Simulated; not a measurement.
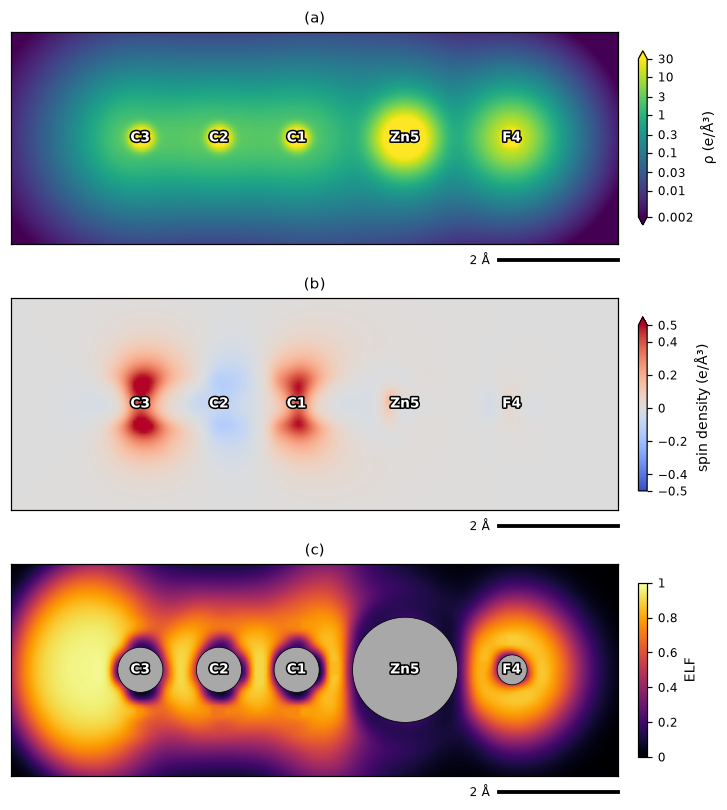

C$_{3}$FZn (charge −1, triplet). (a) electron density; (b) spin density (α minus β); (c) electron localisation function on a plane that holds the molecular axis. Grey discs cover the atomic cores in the ELF map.

Geometry: PBE0-D3(BJ)/def2-SVPD.

These are results of isolated molecule in a Gaussian basis; Kohn-Sham density functional theory, functional PBE0, not measurements.

```yaml
atoms:
  - { symbol: C, position_ang: [0.0000, 0.0000, -0.3009] }
  - { symbol: C, position_ang: [0.0000, 0.0000, -1.5984] }
  - { symbol: C, position_ang: [0.0000, 0.0000, -2.9118] }
  - { symbol: F, position_ang: [0.0000, 0.0000, 3.2993] }
  - { symbol: Zn, position_ang: [0.0000, 0.0000, 1.5117] }
```

Question: Describe what can be read from this map.

Answer: Atoms in the plane: C, F and Zn. C–C (1.30 Å): ρ is about 2.4 e/Å³ halfway; the ELF peaks at about 0.90 between the atoms; a multiple bond. Zn–F (1.79 Å): ρ at the midpoint is about 0.8 e/Å³; the ELF peaks at about 0.85 in the valence shell of F, 0.5 Å from its nucleus, and is about 0.20 at the midpoint. C–Zn (1.81 Å): the density is about 0.92 e/Å³ at the midpoint; the ELF peaks at about 0.85 in the valence shell of C, 0.6 Å from its nucleus, and is about 0.35 at the midpoint. The ELF also peaks beside F4 and C3, away from the bonds: non-bonding electrons, paired or unpaired. The unpaired spin (2 electrons) lies mostly on C3 (about 0.9), C1 (about 0.7), Zn5 (about 0.3) and C2 (about 0.1), in electrons by Hirshfeld's partition.

The run behind this (5 atoms in its input) took 9 s (wall time) on 2 threads of Arm Neoverse V2. The command was `dft run input.yaml --threads 2 --pin off --max-ram 4350MiB --events-out events.jsonl --progress --plain --runs-dir runs`. The host was shared, and the program was a development build.
